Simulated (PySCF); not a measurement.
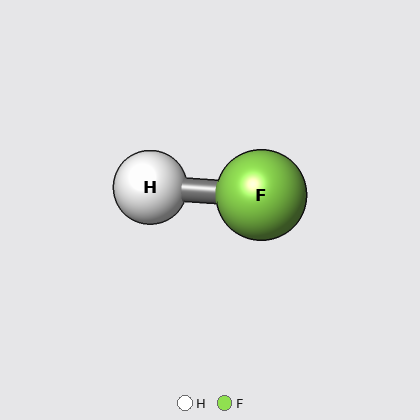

Computed geometry: PBE0-D4/def2-TZVP optimisation. No frequency run is at hand to confirm it as a minimum. Method: CCSD(T)/CBS estimate, frozen core: MP2 correlation extrapolated from def2-TZVPP and def2-QZVPP, CCSD(T) minus MP2 from the smaller set (PySCF 2.14.0).

Computed properties:

The species is HF.
- T1 diagnostic: 0.008
